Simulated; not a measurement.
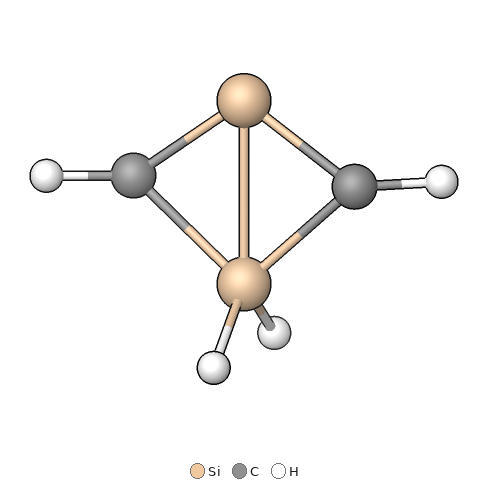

The picture shows a molecular structure as a ball-and-stick model. Every bond is drawn as one stick, whatever its order.

Question: Which formula does it have?

Answer: C₂H₄Si₂, 8 atoms: 2 carbon, 4 hydrogen and 2 silicon.

Question: What is the point group of this geometry?

Answer: C2.

More results for the same structure follow; atom numbers are the same in all pictures, views and colours differ. The computed structure is the end point of a PBE0-D4/def2-TZVP optimisation. No frequency run is at hand to confirm it as a minimum.

**Shape**

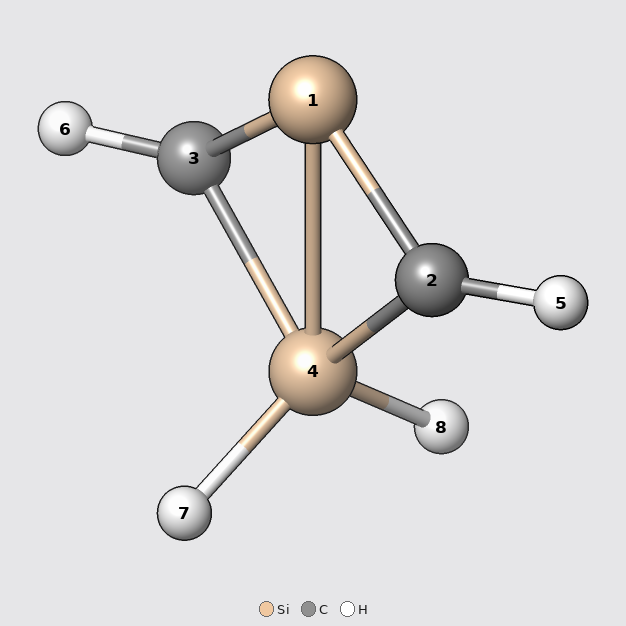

No frequency run is at hand to confirm it as a minimum.

Estimate the angles C2–Si1–C3, C2–Si1–Si4, Si1–C2–Si4, Si1–C2–H5, Si4–C2–H5, Si1–Si4–C2, Si1–Si4–H7, C2–Si4–C3, C2–Si4–H7, H7–Si4–H8.

| angle | degrees |
| --- | --- |
| C2–Si1–C3 | 109.0 |
| C2–Si1–Si4 | 54.5 |
| Si1–C2–Si4 | 77.9 |
| Si1–C2–H5 | 136.3 |
| Si4–C2–H5 | 133.5 |
| Si1–Si4–C2 | 47.7 |
| Si1–Si4–H7 | 123.7 |
| C2–Si4–C3 | 95.3 |
| C2–Si4–H7 | 113.2 |
| H7–Si4–H8 | 112.5 |

**Electronic properties**

No frequency run is at hand to confirm it as a minimum. Level of theory: RKS PBE0-D4/def2-TZVPP.

Question: What is the HOMO–LUMO gap?

Answer: 1.99 eV.

Question: Estimate the HOMO energy (Kohn–Sham orbital).

Answer: −5.81 eV.

Question: Estimate the dispersion correction.

Answer: −18.1 kJ/mol.

**Dipole moment**

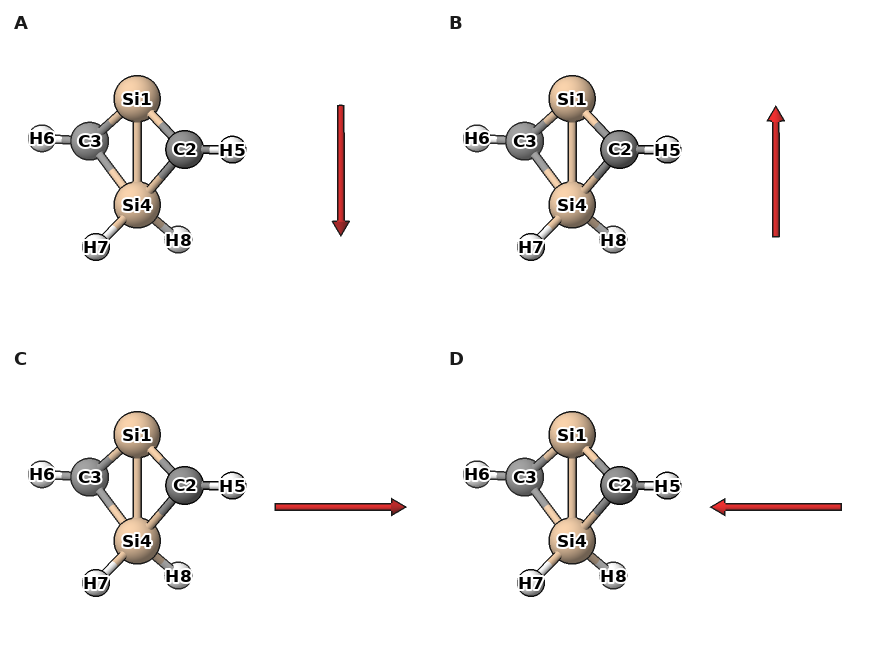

The same molecule four times, each with an arrow. No frequency run is at hand to confirm it as a minimum. Properties computed with RKS PBE0-D4/def2-TZVP.

Question: Which arrow points along the dipole moment, from the negative to the positive end?

Answer: B. The dipole moment is 1.44 D; it points from the side of H7, H8 to the side of Si1 (the outermost atoms at the two ends).

**Charges**

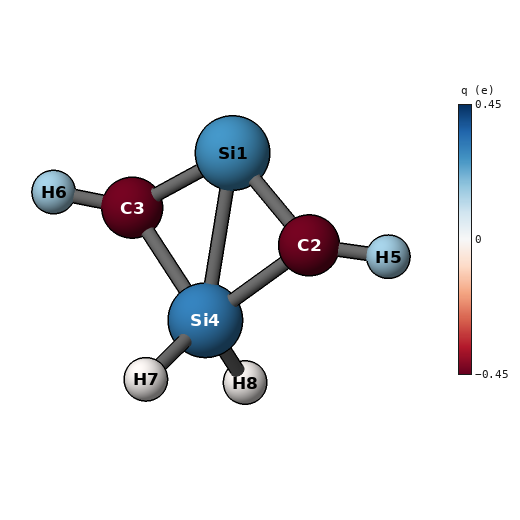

Atoms are coloured by their Mulliken charges. No frequency run is at hand to confirm it as a minimum. Properties computed with RKS PBE0-D4/def2-TZVP.

Give the Mulliken charges atom by atom.

```json
{"atom": "Si1", "value (e)": "0.27"}
{"atom": "C2", "value (e)": "−0.43"}
{"atom": "C3", "value (e)": "−0.43"}
{"atom": "Si4", "value (e)": "0.31"}
{"atom": "H5", "value (e)": "0.16"}
{"atom": "H6", "value (e)": "0.16"}
{"atom": "H7", "value (e)": "−0.01"}
{"atom": "H8", "value (e)": "−0.01"}
```

Mulliken values depend strongly on the basis set and can even reverse the polarity of a bond.

Wall times with 8 atoms in the input: PBE0-D4/def2-TZVPP, 10 s; PBE0-D4/def2-TZVP, 47 s. They ran on 2 threads of Arm Neoverse N1. Launch command: `dft run in.yaml --threads 2 --pin off --events-out ev --progress --plain --max-ram 4352MiB`. This isn't a like-for-like benchmark. The hosts were shared with other jobs. The program was a development build.
